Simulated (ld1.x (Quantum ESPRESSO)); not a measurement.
**A TM potential for terbium, from input to tests**

Aim: build the potential from the settings below, then test how well it stands in for the atom: other configurations, scattering, ghost states and the plane-wave cutoff that it needs.

The numbers are computed with ld1.x (Quantum ESPRESSO) 7.5 (PBE, scalar-relativistic, spin-unpolarised reference atom).

## 1. The design

Typed settings, in words:

- element: terbium (Tb, Z = 65)
- type: norm-conserving Troullier–Martins (Kleinman–Bylander form)
- frozen core: [Xe]
- valence charge: 11
- reference configuration: 4f9 5d0 6s2 6p0
- partial waves: 6s (bound): rc 2.65 bohr; 6p (bound, empty): rc 3.95 bohr; 4f (bound): rc 1.15 bohr; 5d (bound, empty): rc 3.15 bohr
- local potential: the d channel
- core correction: a·sin(br)/r model core inside 0.55 bohr

An earlier all-electron run gives the scale for the radii.

All-electron outer shells of the reference configuration (PBE, scalar-relativistic, ld1.x):

```json
{"shell": "5s", "level (eV)": "-47.48", "outermost node (bohr)": "0.64", "outermost maximum (bohr)": "1.18"}
{"shell": "5p", "level (eV)": "-24.83", "outermost node (bohr)": "0.69", "outermost maximum (bohr)": "1.35"}
{"shell": "6s", "level (eV)": "-3.70", "outermost node (bohr)": "1.60", "outermost maximum (bohr)": "3.54"}
{"shell": "4f", "level (eV)": "-3.03", "outermost node (bohr)": "–", "outermost maximum (bohr)": "0.56"}
{"shell": "5d", "level (eV)": "-1.30", "outermost node (bohr)": "0.78", "outermost maximum (bohr)": "2.12"}
{"shell": "6p", "level (eV)": "-1.17", "outermost node (bohr)": "1.96", "outermost maximum (bohr)": "4.83"}
```

## 2. Generation

The input, Tb.in:

```
 &input
   title='Tb', zed=65., rel=1, dft='PBE', iswitch=3,
   config='[Xe] 4f9 5d0 6s2 6p0',
   nld=4, rlderiv=4.30, eminld=-2.0, emaxld=5.0, deld=0.02
 /
 &inputp
   pseudotype=2, tm=.true., lloc=2,
   nlcc=.true., rcore=0.55,
   file_pseudopw='Tb.UPF', file_wfcaegen='ae.wfc', file_wfcncgen='nc.wfc', file_beta='beta', file_chi='chi'
 /
4
6S  1  0   2.00   0.00  2.65  2.65  0.0
6P  2  1   0.00   0.00  3.95  3.95  0.0
4F  4  3   9.00   0.00  1.15  1.15  0.0
5D  3  2   0.00   0.00  3.15  3.15  0.0
 &test
   configts(1)='4f9 5d0 6s2 6p0'
 /
```

Command:

```console
$ ld1.x < Tb.in > Tb.out
```

Output in Tb.out (without the banner and most projector matrices):

```text
     Program LD1 v.7.5
     --------------------------- All-electron run ----------------------------

     Tb
     scalar relativistic calculation

     atomic number is 65.00
     dft =PBE   lsd =0 sic =0 latt =0  beta=0.20 tr2=1.0E-14
     Exchange-correlation= PBE
                           (   1   4   3   4   0   0   0)
     mesh =1263 r(mesh) =  99.54529 a.u. xmin = -7.00 dx = 0.01250
     1 Ry =  13.60569312 eV, c = 137.03599908

     n l     nl                  e(Ry)          e(Ha)          e(eV)
     1 0     1S 1( 2.00)     -3811.8057     -1905.9029    -51862.2592
     2 0     2S 1( 2.00)      -631.8709      -315.9354     -8597.0414
     2 1     2P 1( 6.00)      -561.4285      -280.7143     -7638.6239
     3 0     3S 1( 2.00)      -140.1452       -70.0726     -1906.7726
     3 1     3P 1( 6.00)      -118.4253       -59.2126     -1611.2582
     4 0     4S 1( 2.00)       -27.7556       -13.8778      -377.6348
     4 1     4P 1( 6.00)       -20.6065       -10.3033      -280.3658
     3 2     3D 1(10.00)       -90.1443       -45.0722     -1226.4764
     5 0     5S 1( 2.00)        -3.4900        -1.7450       -47.4834
     5 1     5P 1( 6.00)        -1.8249        -0.9125       -24.8292
     4 2     4D 1(10.00)       -10.7983        -5.3992      -146.9188
     4 3     4F 1( 9.00)        -0.2226        -0.1113        -3.0293
     5 2     5D 1( 0.00)        -0.0956        -0.0478        -1.3001
     6 0     6S 1( 2.00)        -0.2723        -0.1361        -3.7045
     6 1     6P 1( 0.00)        -0.0861        -0.0431        -1.1719

     final scf error:  9.3E-15 reached in  29 iterations

     Etot =  -23417.890058 Ry,  -11708.945029 Ha, -318616.625721 eV

     Ekin =   25206.987023 Ry,   12603.493512 Ha,  342958.529995 eV
     Encl =  -57232.422066 Ry,  -28616.211033 Ha, -778686.771319 eV
     Eh   =    9119.289929 Ry,    4559.644965 Ha,  124074.260275 eV
     Exc  =    -511.744945 Ry,    -255.872472 Ha,   -6962.644673 eV

     normalization and overlap integrals

     s(1S/1S) =  1.000000  <r> =   0.0215  <r2> =    0.0006  r(max) =   0.0136
     s(2S/2S) =  1.000000  <r> =   0.0915  <r2> =    0.0099  r(max) =   0.0772
     s(2P/2P) =  1.000000  <r> =   0.0809  <r2> =    0.0080  r(max) =   0.0632
     s(3S/3S) =  1.000000  <r> =   0.2393  <r2> =    0.0655  r(max) =   0.2205
     s(3P/3P) =  1.000000  <r> =   0.2381  <r2> =    0.0657  r(max) =   0.2150
     s(4S/4S) =  1.000000  <r> =   0.5414  <r2> =    0.3309  r(max) =   0.5031
     s(4P/4P) =  1.000000  <r> =   0.5736  <r2> =    0.3743  r(max) =   0.5289
     s(3D/3D) =  1.000000  <r> =   0.2165  <r2> =    0.0551  r(max) =   0.1761
     s(5S/5S) =  1.000000  <r> =   1.3267  <r2> =    1.9829  r(max) =   1.1772
     s(5P/5P) =  1.000000  <r> =   1.5733  <r2> =    2.8232  r(max) =   1.3507
     s(4D/4D) =  1.000000  <r> =   0.6238  <r2> =    0.4517  r(max) =   0.5491
     s(4F/4F) =  1.000000  <r> =   0.9101  <r2> =    1.1651  r(max) =   0.5561
     s(5D/5D) =  1.000000  <r> =   3.4626  <r2> =   15.4701  r(max) =   2.1183
     s(6S/6S) =  1.000000  <r> =   4.1636  <r2> =   19.7612  r(max) =   3.5364
     s(6P/6P) =  1.000000  <r> =   5.9742  <r2> =   41.2636  r(max) =   4.8337

     ------------------------ End of All-electron run ------------------------

     --------------------- Generating NC pseudopotential ---------------------

      Generating local pot.: lloc=2, matching radius rcloc =   3.1500

      Computing core charge for nlcc:

       r > 0.56 : true rho core
       r < 0.56 : rho core = a sin(br)/r    a=  94.66  b=   4.07

      Integrated core pseudo-charge :  30.24

      Wfc   6S  rcut= 2.653  Using Troullier-Martins method

      Wfc   6P  rcut= 3.958  Using Troullier-Martins method

      Wfc   4F  rcut= 1.163  Using Troullier-Martins method

     ------------------- End of pseudopotential generation -------------------

     [... the all-electron block is printed once more ...]


     Computing logarithmic derivative in   4.29256
     Computing logarithmic derivative in   4.29256
     Computing the partial wave expansion
     R is outside the sphere for l=    0 j= 0.00
     R is outside the sphere for l=    1 j= 0.00
       no projector for channel:   2
     R is outside the sphere for l=    3 j= 0.00

     ---------------------- Testing the pseudopotential ----------------------

     Tb
     scalar relativistic calculation

     atomic number is 65.00   valence charge is 11.00
     dft =PBE   lsd =0 sic =0 latt =0  beta=0.20 tr2=1.0E-14
     mesh =1263 r(mesh) =  99.54529 xmin = -7.00 dx = 0.01250

     n l     nl             e AE (Ry)        e PS (Ry)    De AE-PS (Ry)
     4 3     4F   1( 9.00)       -0.22265       -0.22262       -0.00002
     3 2     5D   1( 0.00)       -0.09556       -0.09556       -0.00000
     1 0     6S   1( 2.00)       -0.27228       -0.27228       -0.00000
     2 1     6P   1( 0.00)       -0.08613       -0.08613       -0.00000

     eps = 5.6E-15  iter = 10

     Etot =  -23417.890058 Ry,  -11708.945029 Ha, -318616.625721 eV
     Etotps =  -179.739411 Ry,     -89.869706 Ha,   -2445.479271 eV

     Ekin =     277.572251 Ry,     138.786125 Ha,    3776.562862 eV
     Encl =    -205.998552 Ry,    -102.999276 Ha,   -2802.753083 eV
     Ehrt =      92.872366 Ry,      46.436183 Ha,    1263.592907 eV
     Ecxc =    -115.250873 Ry,     -57.625437 Ha,   -1568.068011 eV
     (Ecc =     -85.781921 Ry,     -42.890960 Ha,   -1167.122488 eV)
     Epseu=    -228.934602 Ry,    -114.467301 Ha,   -3114.813945 eV

     ---------------------- End of pseudopotential test ----------------------
```

Wall time 2.2 s (1 thread of Neoverse-V1, shared host). (Generation and the later configuration tests together.)

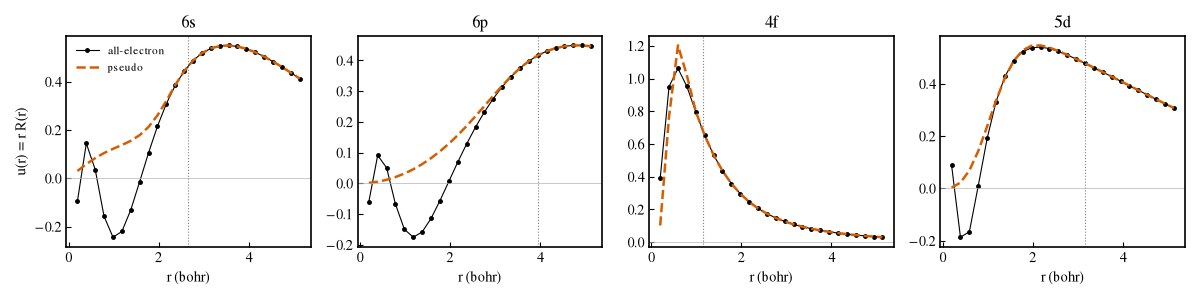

All-electron and pseudo partial waves (6s, 6p, 4f, 5d), with the matching radii dotted. The curves join 26 sampled radii, too few to resolve the innermost nodes.

## 3. Transferability test

The input, Tb.test.in:

```
 &input
   title='Tb', zed=65., rel=1, dft='PBE', iswitch=2,
   config='[Xe] 4f9 5d0 6s2 6p0'
 /
 &test
   file_pseudo='Tb.UPF', nconf=8,
   configts(1)='4f9 5d0 6s2 6p0',
   configts(2)='4f9 5d0 6s1 6p0',
   configts(3)='4f9 5d0 6s0 6p0',
   configts(4)='4f8 5d0 6s0 6p0',
   configts(5)='4f8 5d0 6s2 6p0',
   configts(6)='4f7 5d0 6s0 6p0',
   configts(7)='4f9 5d0 6s1.5 6p0',
   configts(8)='4f9 5d0 6s0 6p1'
 /
```

Command:

```console
$ ld1.x < Tb.test.in > Tb.test.out
```

Tb.test.out, the pseudopotential blocks, each with the warnings that came before it:

```text
     ---------------------- Testing the pseudopotential ----------------------

     Tb
     scalar relativistic calculation

     atomic number is 65.00   valence charge is 11.00
     dft =PBE   lsd =0 sic =0 latt =0  beta=0.20 tr2=1.0E-14
     mesh =1263 r(mesh) =  99.54529 xmin = -7.00 dx = 0.01250

     n l     nl             e AE (Ry)        e PS (Ry)    De AE-PS (Ry)
     4 3     4F   1( 9.00)       -0.22265       -0.22262       -0.00002
     3 2     5D   1( 0.00)       -0.09556       -0.09556       -0.00000
     1 0     6S   1( 2.00)       -0.27228       -0.27228       -0.00000
     2 1     6P   1( 0.00)       -0.08613       -0.08613       -0.00000

     eps = 9.4E-15  iter = 11

     Etot =  -23417.890058 Ry,  -11708.945029 Ha, -318616.625721 eV
     Etotps =  -179.739409 Ry,     -89.869705 Ha,   -2445.479243 eV

     Ekin =     277.572254 Ry,     138.786127 Ha,    3776.562914 eV
     Encl =    -205.998552 Ry,    -102.999276 Ha,   -2802.753081 eV
     Ehrt =      92.872366 Ry,      46.436183 Ha,    1263.592906 eV
     Ecxc =    -115.250873 Ry,     -57.625437 Ha,   -1568.068012 eV
     (Ecc =     -85.781921 Ry,     -42.890960 Ha,   -1167.122488 eV)
     Epseu=    -228.934604 Ry,    -114.467302 Ha,   -3114.813970 eV

     ---------------------- End of pseudopotential test ----------------------

     Warning: n=2, l=1 expected 0 nodes, found 1
     ---------------------- Testing the pseudopotential ----------------------

     Tb
     [...]
     n l     nl             e AE (Ry)        e PS (Ry)    De AE-PS (Ry)
     4 3     4F   1( 9.00)       -0.68946       -0.69243        0.00297
     3 2     5D   1( 0.00)       -0.51132       -0.51407        0.00275
     1 0     6S   1( 1.00)       -0.64230       -0.64382        0.00152
     2 1     6P   1( 0.00)       -0.39677       -0.47961        0.08285  !

     eps = 7.3E-17  iter = 14

     Etot =  -23417.437082 Ry,  -11708.718541 Ha, -318610.462666 eV
     Etotps =  -179.285650 Ry,     -89.642825 Ha,   -2439.305531 eV
     dEtot_ae =       0.452976 Ry
     dEtot_ps =       0.453760 Ry,   Delta E=      -0.000783 Ry

     [...]
     ---------------------- End of pseudopotential test ----------------------

     ---------------------- Testing the pseudopotential ----------------------

     Tb
     [...]
     n l     nl             e AE (Ry)        e PS (Ry)    De AE-PS (Ry)
     4 3     4F   1( 9.00)       -1.23653       -1.24505        0.00852  !
     3 2     5D   1( 0.00)       -0.99868       -1.00836        0.00968  !
     1 0     6S   1( 0.00)       -1.05344       -1.06007        0.00663  !
     2 1     6P   1( 0.00)       -0.73916       -0.73916        0.00000

     eps = 2.3E-15  iter = 16

     Etot =  -23416.590081 Ry,  -11708.295041 Ha, -318598.938634 eV
     Etotps =  -178.435096 Ry,     -89.217548 Ha,   -2427.733162 eV
     dEtot_ae =       1.299977 Ry
     dEtot_ps =       1.304313 Ry,   Delta E=      -0.004336 Ry

     [...]
     ---------------------- End of pseudopotential test ----------------------

     BEWARE! Errors in PS-KS equations
     Warning: n=1, l=0 expected 0 nodes, found 1
     Warning: n=4, l=3 expected 0 nodes, found 1
     ---------------------- Testing the pseudopotential ----------------------

     Tb
     [...]
     n l     nl             e AE (Ry)        e PS (Ry)    De AE-PS (Ry)
     4 3     4F   1( 8.00)       -2.51531       -2.75928        0.24397  !
     3 2     5D   1( 0.00)       -1.82132       -1.89507        0.07375  !
     1 0     6S   1( 0.00)       -1.67715       -1.67715        0.00000
     2 1     6P   1( 0.00)       -1.27135       -1.27135        0.00000

     eps = 8.4E-16  iter =  7

     Etot =  -23414.730380 Ry,  -11707.365190 Ha, -318573.636102 eV
     Etotps =  -176.463532 Ry,     -88.231766 Ha,   -2400.908667 eV
     dEtot_ae =       3.159679 Ry
     dEtot_ps =       3.275877 Ry,   Delta E=      -0.116198 Ry

     [...]
     ---------------------- End of pseudopotential test ----------------------

     ---------------------- Testing the pseudopotential ----------------------

     Tb
     [...]
     n l     nl             e AE (Ry)        e PS (Ry)    De AE-PS (Ry)
     4 3     4F   1( 8.00)       -1.29901       -1.53474        0.23573  !
     3 2     5D   1( 0.00)       -0.72104       -0.77333        0.05229  !
     1 0     6S   1( 2.00)       -0.75870       -0.76257        0.00387
     2 1     6P   1( 0.00)       -0.47078       -0.47078        0.00000

     eps = 4.2E-15  iter = 11

     Etot =  -23417.151455 Ry,  -11708.575728 Ha, -318606.576513 eV
     Etotps =  -178.899828 Ry,     -89.449914 Ha,   -2434.056155 eV
     dEtot_ae =       0.738603 Ry
     dEtot_ps =       0.839582 Ry,   Delta E=      -0.100978 Ry

     [...]
     ---------------------- End of pseudopotential test ----------------------

     ---------------------- Testing the pseudopotential ----------------------

     Tb
     [...]
     n l     nl             e AE (Ry)        e PS (Ry)    De AE-PS (Ry)
     4 3     4F   1( 7.00)       -3.99400       -4.57570        0.58170  !
     3 2     5D   1( 0.00)       -2.76209       -2.93199        0.16991  !
     1 0     6S   1( 0.00)       -2.38020       -2.38020        0.00000
     2 1     6P   1( 0.00)       -1.89022       -1.89022        0.00000

     eps = 1.1E-16  iter =  7

     Etot =  -23411.487406 Ry,  -11705.743703 Ha, -318529.513201 eV
     Etotps =  -172.816582 Ry,     -86.408291 Ha,   -2351.289381 eV
     dEtot_ae =       6.402652 Ry
     dEtot_ps =       6.922827 Ry,   Delta E=      -0.520175 Ry

     [...]
     ---------------------- End of pseudopotential test ----------------------

     BEWARE! Errors in PS-KS equations
     ---------------------- Testing the pseudopotential ----------------------

     Tb
     [...]
     n l     nl             e AE (Ry)        e PS (Ry)    De AE-PS (Ry)
     4 3     4F   1( 9.00)       -0.44488       -0.44598        0.00110
     3 2     5D   1( 0.00)       -0.29307       -0.29400        0.00093
     1 0     6S   1( 1.50)       -0.45114       -0.45164        0.00050
     2 1     6P   1( 0.00)       -0.23475       -0.24113        0.00638  !

     eps = 2.9E-15  iter =  9

     Etot =  -23417.709843 Ry,  -11708.854922 Ha, -318614.173770 eV
     Etotps =  -179.559016 Ry,     -89.779508 Ha,   -2443.024871 eV
     dEtot_ae =       0.180215 Ry
     dEtot_ps =       0.180393 Ry,   Delta E=      -0.000178 Ry

     [...]
     ---------------------- End of pseudopotential test ----------------------

     BEWARE! Errors in PS-KS equations
     Warning: n=3, l=2 expected 0 nodes, found 1
     ---------------------- Testing the pseudopotential ----------------------

     Tb
     [...]
     n l     nl             e AE (Ry)        e PS (Ry)    De AE-PS (Ry)
     4 3     4F   1( 9.00)       -0.78596       -0.89596        0.10999  !
     3 2     5D   1( 0.00)       -0.58532       -0.58532        0.00000
     1 0     6S   1( 0.00)       -0.69782       -0.69782        0.00000
     2 1     6P   1( 1.00)       -0.44853       -0.44853        0.00000

     eps = 1.9E-22  iter =  6

     Etot =  -23417.189516 Ry,  -11708.594758 Ha, -318607.094359 eV
     Etotps =   -94.294052 Ry,     -47.147026 Ha,   -1282.935939 eV
     dEtot_ae =       0.700542 Ry
     dEtot_ps =      85.445357 Ry,   Delta E=     -84.744815 Ry

     [...]
     ---------------------- End of pseudopotential test ----------------------
```

3 tests gave no usable energy difference (4f8 5d0 6s0 6p0; 4f9 5d0 6s1.5 6p0; 4f9 5d0 6s0 6p1).

Excitation and ionisation energies from 4f9 5d0 6s2 6p0, with the error of the potential. A star marks tests that logged a warning.

| valence configuration | charge | ΔE all-electron (eV) | error AE − PS (meV) |
| --- | --- | --- | --- |
| 4f9 5d0 6s1 6p0 * | +1 | 6.163 | -11 |
| 4f9 5d0 6s0 6p0 | +2 | 17.687 | -59 |
| 4f8 5d0 6s2 6p0 | +1 | 10.049 | -1374 |
| 4f7 5d0 6s0 6p0 | +4 | 87.113 | -7077 |

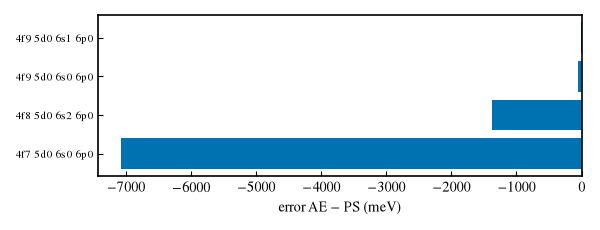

Error of the potential in each test configuration.

## 4. Does it scatter like the atom?

Taken from the files of the generation run. The phase is arctan(r·u′/u) with u = r·R, unwrapped, with energies in Ry. A pole is an energy at which the radial function vanishes at the test radius. The pseudo phase is shifted by a multiple of π to meet the all-electron one at the reference energy. Levels narrower than the energy grid can be missing from the poles. The last column is the largest difference on the grid between −1 and +1 Ry.

| channel | radius (bohr) | reference (Ry) | poles AE | poles PS | window around the reference with phases within 0.05 rad (Ry) | largest difference near zero (rad) |
| --- | --- | --- | --- | --- | --- | --- |
| s | 4.29 | -0.27 | 0.31, 3.44 | -1.23, 0.31, 3.07 | -1.2 to 1.5 | 0.004 |
| p | 4.29 | -0.09 | -1.82, 0.95, 4.31 | -0.01, 1.04, 4.01 | -1.8 to 0.0 | 3.119 |
| d | 4.29 | -0.10 | 0.10, 2.23 | 0.10, 2.27 | below 0.8 | 0.059 |
| f | 4.29 | -0.22 | -0.22, 1.66, 4.26 | -0.22, 1.70, 4.53 | below 0.7 | 0.040 |

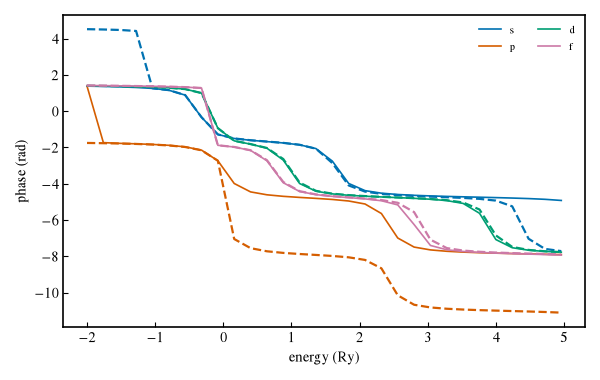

Phases by channel: all-electron solid, pseudo dashed.

## 5. Plane-wave convergence, by spherical Bessel functions

This step uses the generator's waves and projectors in a separate script. Basis: spherical Bessel functions vanishing at 20 bohr, q² up to the cutoff; potential fixed at the reference.

All-electron valence levels (Ry): 6s -0.2723, 6p -0.0861, 4f -0.2226, 5d -0.0956. The lowest levels of each channel (Ry) by cutoff; the last column sums, over occupied levels, occupation times the distance from the level at 400 Ry. A positive value at high cutoff is not a bound level.

```tsv
cutoff (Ry)	s #1	s #2	p #1	f #1	d #1	Σ f·Δε (mRy)
8	-1.0508	-0.2686	-0.0861	0.0939	-0.0679	2854.0
25	-1.2356	-0.2721	-0.0861	0.0939	-0.0955	2847.0
50	-1.2360	-0.2723	-0.0861	0.0939	-0.0956	2846.6
100	-1.2361	-0.2723	-0.0861	0.0939	-0.0956	2846.5
180	-1.2361	-0.2723	-0.0861	-0.0858	-0.0956	1229.4
300	-1.2361	-0.2723	-0.0861	-0.2222	-0.0956	2.1
400	-1.2361	-0.2723	-0.0861	-0.2224	-0.0956	0.0
```

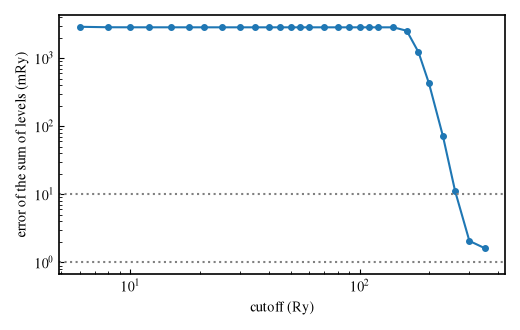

Occupation-weighted error of the valence levels against the cutoff; the dotted lines mark 10 and 1 mRy.

The sum stays within 10 mRy from 300 Ry and within 1 mRy only somewhere over 300 Ry. The sum leaves out empty levels, which can need more. Ghost test: ghost state, bound below the all-electron valence or empty levels of the same l: s at -16.8 eV.

## 6. Outcome

| quantity | value |
| --- | --- |
| cutoffs for 10 and 1 mRy, occupied levels | 300 Ry and over 300 Ry |
| bound ghosts | s at -16.82 eV |
| largest test error (AE − PS) | -7077 meV, for 4f7 5d0 6s0 6p0 (3 tests unsolved) |
| largest phase difference near zero energy, channels read | 3.119 rad |

What this shows: A bound ghost (s) makes it unfit for use: electrons can fall into a state that the atom doesn't have. The worst unpolarised test, 4f7 5d0 6s0 6p0, is off by 7077 meV on 87.1 eV; by total energies transferability rates as poor. That test lies far up in energy; among those under 40 eV, nearer to bonding, the largest error is 1374 meV. Of the tests 3 gave no usable energy difference, which is a warning in itself. By its cutoff, 300 Ry for the looser tolerance, it is very hard. The tighter tolerance needs over 300 Ry, and converged work needs a cutoff nearer that. The slowest occupied level is 4f: taken alone it needs 300 Ry to come within 1 mRy, against 12 Ry for 6s. Near zero energy the largest phase difference among the channels read is 3.12 rad, in the p channel. A step near π is an extra or missing state, not a misfit of shape. The pseudo curves have poles with no partner nearby in the atom's: s at -1.23 Ry, p at -0.01 Ry. All of this concerns the isolated atom, not yet a solid.
